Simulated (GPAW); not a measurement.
# Near-edge structure at the O K edge of fluorite (ZrO2)₁₋ₓ(TiO2)ₓ at x = 0

What does the O K edge look like in fluorite (ZrO2)₁₋ₓ(TiO2)ₓ at x = 0?

Program: GPAW 26.7.0. Level of theory: X-ray absorption from dipole matrix elements to empty bands, plane-wave PAW PBE. Results are calculated unless marked as measured.

### 1. The structure

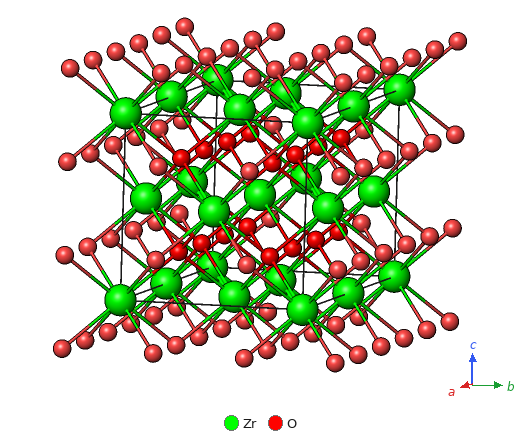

Start, viewed slightly off an axis; zirconium green, oxygen red. Some periodic images of atoms are drawn too.

As a file:

```xyz
24
Lattice="10.1800 0.0000 0.0000 0.0000 5.0900 0.0000 0.0000 0.0000 5.0900" Properties=species:S:1:pos:R:3 pbc="T T T"
Zr    0.0000    0.0000    0.0000
O     1.2725    1.2725    1.2725
O     3.8175    3.8175    3.8175
Zr    0.0000    2.5450    2.5450
O     1.2725    3.8175    3.8175
O     3.8175    1.2725    1.2725
Zr    2.5450    0.0000    2.5450
O     3.8175    1.2725    3.8175
O     1.2725    3.8175    1.2725
Zr    2.5450    2.5450    0.0000
O     3.8175    3.8175    1.2725
O     1.2725    1.2725    3.8175
Zr    5.0900    0.0000    0.0000
O     6.3625    1.2725    1.2725
O     8.9075    3.8175    3.8175
Zr    5.0900    2.5450    2.5450
O     6.3625    3.8175    3.8175
O     8.9075    1.2725    1.2725
Zr    7.6350    0.0000    2.5450
O     8.9075    1.2725    3.8175
O     6.3625    3.8175    1.2725
Zr    7.6350    2.5450    0.0000
O     8.9075    3.8175    1.2725
O     6.3625    1.2725    3.8175
```

### 2. Ground state of the crystal

The ground state comes first: it tells whether the system has a gap, which decides how the excited electron is treated.

Contents of scf.py:

```python
import numpy as np
from ase import Atoms
from ase.parallel import parprint, paropen
from gpaw import GPAW, PW, FermiDirac, Mixer, MixerDif, setup_paths
from gpaw.test import gen
setup_paths.insert(0, '.')
gen('O', name='nch1s', xcname='PBE', corehole=(1, 0, 0), write_xml=True)
from gpaw.mpi import world
world.barrier()

atoms = Atoms('ZrO2ZrO2ZrO2ZrO2ZrO2ZrO2ZrO2ZrO2',
    cell=[[10.18, 0, 0],
     [0, 5.09, 0],
     [0, 0, 5.09]],
    scaled_positions=[[0, 0, 0],
     [0.125, 0.25, 0.25],
     [0.375, 0.75, 0.75],
     [0, 0.5, 0.5],
     [0.125, 0.75, 0.75],
     [0.375, 0.25, 0.25],
     [0.25, 0, 0.5],
     [0.375, 0.25, 0.75],
     [0.125, 0.75, 0.25],
     [0.25, 0.5, 0],
     [0.375, 0.75, 0.25],
     [0.125, 0.25, 0.75],
     [0.5, 0, 0],
     [0.625, 0.25, 0.25],
     [0.875, 0.75, 0.75],
     [0.5, 0.5, 0.5],
     [0.625, 0.75, 0.75],
     [0.875, 0.25, 0.25],
     [0.75, 0, 0.5],
     [0.875, 0.25, 0.75],
     [0.625, 0.75, 0.25],
     [0.75, 0.5, 0],
     [0.875, 0.75, 0.25],
     [0.625, 0.25, 0.75]],
    pbc=True)
atoms.calc = calc = GPAW(legacy_gpaw=True, mode=PW(500, force_complex_dtype=True), xc='PBE', setups={1: 'nch1s'},
    kpts={'size': (3, 5, 5), 'gamma': True}, occupations=FermiDirac(0.05),
    charge=0, mixer=Mixer(0.1, 5, 50), maxiter=150,
    convergence={'density': 0.0001, 'eigenstates': 1e-6}, txt='scf.txt')
energy = atoms.get_potential_energy() + calc.get_reference_energy()
ef = calc.get_fermi_level()
out = dict(energy=energy, fermi=ef, forces=atoms.get_forces().tolist())
parprint(f'all-electron energy {energy:.4f} eV, Fermi level {ef:.4f} eV')
ev = np.array([[calc.get_eigenvalues(k, s) for k in range(len(calc.get_ibz_k_points()))] for s in range(calc.get_number_of_spins())])
out['homo'], out['lumo'], out['counts'] = ev[ev < ef].max(), ev[ev > ef].min(), sorted(set((ev < ef).sum((0, 2)).tolist()))
out['filled'] = (ev[:, 0] < ef).sum(1).tolist()
import json
with paropen('out.json', 'w') as f:
    json.dump(out, f)
```

Launch:

```
OMP_NUM_THREADS=1 mpirun -n 4 gpaw python scf.py
```

Numbers of over 12 decimals in the logs are rounded to 6 here.

Log:

```text
Input parameters:
  convergence: {density: 0.0001,
                eigenstates: 1e-06}
  kpts: {gamma: True,
         size: (3, 5, 5)}
  maxiter: 150
  mixer: {backend: pulay,
          beta: 0.1,
          method: separate,
          nmaxold: 5,
          weight: 50}
  mode: {ecut: 500.0,
         force_complex_dtype: True,
         name: pw}
  occupations: {fixmagmom: False,
                name: fermi-dirac,
                width: 0.05}
  setups: {1: nch1s}
  xc: PBE

Initialize ...

[... PAW data sets ...]

Reference energy: -815802.206814  # eV

Spin-paired calculation

[... convergence settings ...]
Symmetries present (total): 2
  [... symmetry matrices ...]

75 k-points: 3 x 5 x 5 Monkhorst-Pack grid
24 k-points in the irreducible part of the Brillouin zone
       k-points in crystal coordinates                weights
   0:     0.00000000    0.00000000    0.00000000          1/75
   1:     0.00000000    0.20000000   -0.20000000          2/75
   2:     0.00000000    0.20000000    0.00000000          4/75
   3:     0.00000000    0.20000000    0.20000000          2/75
   4:     0.00000000    0.40000000   -0.40000000          2/75
   5:     0.00000000    0.40000000   -0.20000000          4/75
   6:     0.00000000    0.40000000    0.00000000          4/75
   7:     0.00000000    0.40000000    0.20000000          4/75
   8:     0.00000000    0.40000000    0.40000000          2/75
   9:     0.33333333   -0.40000000   -0.40000000          2/75
          ...
  23:     0.33333333    0.40000000    0.40000000          2/75

Wave functions: Plane wave expansion
  Cutoff energy: 500.000 eV
  Number of coefficients (min, max): 6674, 6769
  Pulay-stress correction: 0.000000 eV/Ang^3 (de/decut=0.000000)
  Using FFTW library
  Wavefunction extrapolation:
    Improved wavefunction reuse through dual PAW basis

Occupation numbers: Fermi-Dirac:
  width: 0.0500  # eV

Eigensolver
   Davidson(niter=2)

Densities:
  Coarse grid: 54*27*27 grid
  Fine grid: 108*54*54 grid
  Total Charge: 0.000000

Density mixing:
  Method: separate
  Backend: pulay
  Linear mixing parameter: 0.1
  old densities: 5
  Width of damping distribution: 1.1
  Damping of long wavelength oscillations: 50

[... Hamiltonian set-up ...]
Number of atoms: 24
Number of atomic orbitals: 168
Number of bands in calculation: 120
Number of valence electrons: 192
Bands to converge: occupied

... initialized

Initializing position-dependent things.

Density initialized from atomic densities
Creating initial wave functions:
  120 bands from LCAO basis set

Positions:
   0 Zr     0.000000    0.000000    0.000000    ( 0.0000,  0.0000,  0.0000)
   1 O      1.272500    1.272500    1.272500    ( 0.0000,  0.0000,  0.0000)
   2 O      3.817500    3.817500    3.817500    ( 0.0000,  0.0000,  0.0000)
   3 Zr     0.000000    2.545000    2.545000    ( 0.0000,  0.0000,  0.0000)
   4 O      1.272500    3.817500    3.817500    ( 0.0000,  0.0000,  0.0000)
   5 O      3.817500    1.272500    1.272500    ( 0.0000,  0.0000,  0.0000)
   6 Zr     2.545000    0.000000    2.545000    ( 0.0000,  0.0000,  0.0000)
[...]
21 Zr     7.635000    2.545000    0.000000    ( 0.0000,  0.0000,  0.0000)
  22 O      8.907500    3.817500    1.272500    ( 0.0000,  0.0000,  0.0000)
  23 O      6.362500    1.272500    3.817500    ( 0.0000,  0.0000,  0.0000)

Unit cell:
           periodic     x           y           z      points  spacing
  1. axis:    yes   10.180000    0.000000    0.000000    54     0.1885
  2. axis:    yes    0.000000    5.090000    0.000000    27     0.1885
  3. axis:    yes    0.000000    0.000000    5.090000    27     0.1885

  Lengths:  10.180000   5.090000   5.090000
  Angles:   90.000000  90.000000  90.000000

Effective grid spacing dv^(1/3) = 0.1885

iter:   1  -247.724426
iter:   2  -231.562366   -0.39  -0.88
iter:   3  -216.575582   +0.31  -0.98
iter:   4  -217.192558   -1.30  -1.36
iter:   5  -219.412328   -0.80  -1.41
iter:   6  -217.715970   -0.46  -1.54
iter:   7  -217.628744   -1.62  -1.90
iter:   8  -217.160044   -1.97  -1.92
iter:   9  -217.161898   -2.83  -2.32
iter:  10  -217.166654c  -3.72  -2.38
iter:  11  -217.135089c  -2.74  -2.40
iter:  12  -217.134926c  -2.57  -2.81
iter:  13  -217.133623c  -3.96  -3.08
iter:  14  -217.134935c  -4.18  -3.21
iter:  15  -217.132391c  -3.78  -3.04
iter:  16  -217.132539c  -5.57  -3.76
iter:  17  -217.132563c  -6.26c -3.67
iter:  18  -217.132486c  -5.74  -3.64
iter:  19  -217.132461c  -5.82  -3.79
iter:  20  -217.132458c  -5.46  -3.95
iter:  21  -217.132460c  -6.76c -4.14c

Converged after 21 iterations.

Dipole moment: (0.000000, 0.000000, 0.000000) |e|*Ang

Energy contributions relative to reference atoms: (reference = -815802.206814)

Kinetic:       +155.642553
Potential:     -179.507680
External:        +0.000000
XC:            -194.888015
Entropy (-ST):   -0.000000
Local:           +1.620682
SIC:             +0.000000
--------------------------
Free energy:   -217.132460
Extrapolated:  -217.132460

Showing only first 2 kpts
 Kpt  Band  Eigenvalues  Occupancy
  0    94      8.15248    2.00000
  0    95      8.15248    2.00000
  0    96     11.51047    0.00000
  0    97     11.51048    0.00000

  1    94      7.66845    2.00000
  1    95      7.96779    2.00000
  1    96     11.79390    0.00000
  1    97     12.06966    0.00000

Fermi level: 9.66832

Gap: 3.358 eV
Transition (v -> c):
  (s=0, k=0, n=95, [0.00, 0.00, 0.00]) -> (s=0, k=0, n=96, [0.00, 0.00, 0.00])
No difference between direct/indirect transitions

Forces in eV/Ang:
  0 Zr   -0.00000   -0.00000   -0.00000
  1 O     0.00739    0.00739    0.00739
  2 O    -0.00739   -0.00739   -0.00739
  3 Zr   -0.00000    0.00000    0.00000
  4 O     0.00739   -0.00739   -0.00739
  5 O    -0.00739    0.00739    0.00739
  6 Zr    0.00000    0.00000   -0.00000
[...]
21 Zr   -0.00000   -0.00000    0.00000
 22 O    -0.00739   -0.00739    0.00739
 23 O     0.00739    0.00739   -0.00739
Scalar-relativistic atomic PBE calculation for O (Oxygen, Z=8)
Core hole in 1s state (1s occupation: 2.0)
300 radial gridpoints.
|------------------------------------------------|
|------------------------------------------------|
[... the atom generator's iteration count ...]

Energy contributions:
-------------------------
Kinetic:      +74.889487
XC:            -8.275248
Potential:   -141.614183
-------------------------
Total:        -74.999944

state      eigenvalue         ekin         rmax
-----------------------------------------------
1s^2.0 :   -18.913699    29.145489        0.129
2s^2.0 :    -0.880545     3.220963        0.871
2p^4.0 :    -0.331818     2.539146        0.819
-----------------------------------------------
(units: Bohr and Hartree)

Generating PAW setup
Kinetic energy of the core from tauc = 58.337696
Cutoffs:
rc(s)=1.300
rc(p)=1.130
rc(d)=1.170
rc(vbar)=1.300
rc(comp)=1.260
rc(nct)=1.300

Kinetic energy of the core states: 58.290978
Charge: 0.0
Core electrons: 2.0
Valence electrons: 6.0
Pseudo-core charge: 0.000736
Shape function alpha=6.299
Pseudo-electron charge 5.680117
state    eigenvalue         norm
--------------------------------
2s(2) :    -0.880545     1.081993
*s    :     0.119455
2p(4) :    -0.331818     0.878848
*p    :     0.668182
*d    :     0.000000
--------------------------------

Diagonalizing with gridspacing h=0.050

state   all-electron     PAW
-------------------------------
2s:      -0.880545    -0.881653
2p:      -0.331818    -0.335594
*d:                    0.049820
*f:                    0.077145
-------------------------------
all-electron energy -816019.3393 eV, Fermi level 9.6683 eV
```

Elapsed: 2.4 min, on 4 MPI ranks of AMD EPYC 9B14 (Zen 4), shared host; peak memory 0.5 GiB.

The mesh shows a gap of 3.36 eV. The excited electron is kept all the same, so that all members of the series, with or without a gap, are treated alike.

### 3. Reference energy of the cell

The photon energy needs a difference of total energies, so the cell and mesh of the coming hole run are first run without a hole.

Edit scf.py of step 2 so:

```diff
@@ -40,3 +40,3 @@
 atoms.calc = calc = GPAW(legacy_gpaw=True, mode=PW(500, force_complex_dtype=True), xc='PBE', setups={1: 'nch1s'},
-    kpts={'size': (3, 5, 5), 'gamma': True}, occupations=FermiDirac(0.05),
+    kpts={'size': (2, 4, 4), 'gamma': True}, occupations=FermiDirac(0.02),
     charge=0, mixer=Mixer(0.1, 5, 50), maxiter=150,
```

Log:

```text
Input parameters:
  convergence: {density: 0.0001,
                eigenstates: 1e-06}
  kpts: {gamma: True,
         size: (2, 4, 4)}
  maxiter: 150
  mixer: {backend: pulay,
          beta: 0.1,
          method: separate,
          nmaxold: 5,
          weight: 50}
  mode: {ecut: 500.0,
         force_complex_dtype: True,
         name: pw}
  occupations: {fixmagmom: False,
                name: fermi-dirac,
[...]
2s(2) :    -0.880545     1.081993
*s    :     0.119455
2p(4) :    -0.331818     0.878848
*p    :     0.668182
*d    :     0.000000
--------------------------------

Diagonalizing with gridspacing h=0.050

state   all-electron     PAW
-------------------------------
2s:      -0.880545    -0.881653
2p:      -0.331818    -0.335594
*d:                    0.049820
*f:                    0.077145
-------------------------------
all-electron energy -816019.2800 eV, Fermi level 8.9665 eV
[key lines of the parts left out:]
Converged after 22 iterations.
Dipole moment: (-0.000000, 0.000000, 0.000000) |e|*Ang
Free energy:   -217.073227
Fermi level: 8.96652
```

Run time: 99 s. Hardware: 4 MPI ranks; peak memory 0.44 GiB.

Reference energy: -816019.280 eV with the cores included.

(Continued in part 2 of 2.)

[Banner, clock and machine lines of the logs are left out without a mark of their own.]

[Logs are printed without paths, hosts, clocks, repeated set-up lines and the standing remarks that a program may print on its own settings, such as how far it seeks lower states.]

[Hosts, paths, dates, database ids (printed as entryN), source tags and the programs' standing remarks are cut or masked in the printed files.]

[Lists of maxima count a maximum above −3 eV only where it reaches 4 % of the highest in the window and stands out from its surroundings by 2 % of it (1.5 % where it reaches 55 %); shoulders and weaker maxima are passed over, and of the rest the first, up to two pre-edge ones and the few strongest are named.]
